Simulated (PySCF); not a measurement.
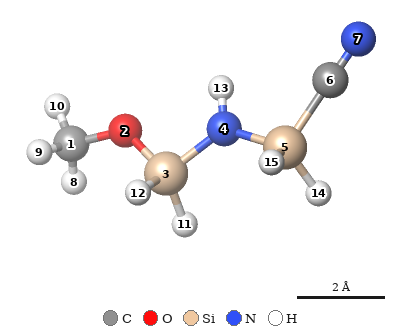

C$_{2}$H$_{8}$N$_{2}$OSi$_{2}$, before the relaxation. The picture is a ball-and-stick view, seen at a tilt.

The start comes from GFN2-xTB.

All numbers below come from PySCF, PBE0-D3(BJ)/def2-SVP geometry optimisation, gas phase.

```xyz
15

C    -3.0724    0.3329   -0.4558
O    -1.6814    0.3715   -0.4994
Si   -0.6566   -0.3861    0.4962
N     0.8621    0.1195   -0.1435
Si    2.4078   -0.3415    0.4462
C     3.6164    0.5459   -0.6691
N     4.3658    1.0839   -1.3477
H    -3.4372   -0.6958   -0.4975
H    -3.4438    0.7953    0.4617
H    -3.4535    0.8841   -1.3161
H    -0.7937   -1.8433    0.4207
H    -0.8086    0.0544    1.8859
H     0.8142    0.7468   -0.9297
H     2.6414   -1.7811    0.3089
H     2.6350    0.1215    1.8174
```

Q: Where does the relaxation end?

A: After 4 geometry steps the energy has fallen by 0.138 eV. The largest force component goes from 1.3 to 0.023 eV/Å. The largest move after the best rigid fit is that of H15, 0.18 Å. By element the largest moves are H 0.18 Å, N 0.10 Å, Si 0.07 Å, C 0.05 Å, O 0.04 Å. Among the contacts that change: O2–Si3 1.617 → 1.656 Å, Si3–H11 1.466 → 1.497 Å, Si5–H14 1.465 → 1.490 Å, C6–N7 1.145 → 1.159 Å. Bond angles that change, for instance: Si3–N4–Si5 125.9° → 132.4°, Si3–N4–H13 115.5° → 111.9°, H14–Si5–H15 111.9° → 108.7°. The run took of the order of 40 core-seconds on a shared host.

The structure at the end:

```xyz
15

C    -3.1077    0.3481   -0.4897
O    -1.7087    0.3920   -0.5263
Si   -0.6838   -0.3836    0.5179
N     0.8874    0.0749   -0.0610
Si    2.4822   -0.3450    0.4438
C     3.6391    0.5617   -0.6998
N     4.3496    1.1300   -1.4186
H    -3.4938   -0.6850   -0.5632
H    -3.5114    0.8012    0.4340
H    -3.5002    0.9169   -1.3457
H    -0.8784   -1.8668    0.4692
H    -0.9100    0.0596    1.9295
H     0.8290    0.7096   -0.8557
H     2.7912   -1.7971    0.3140
H     2.8112    0.0916    1.8298
```

The end point in the same view:

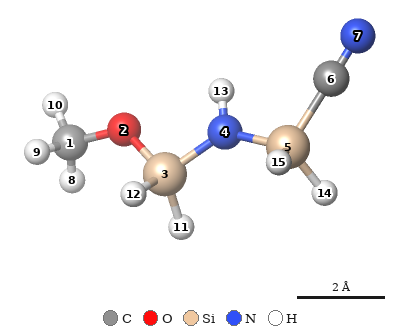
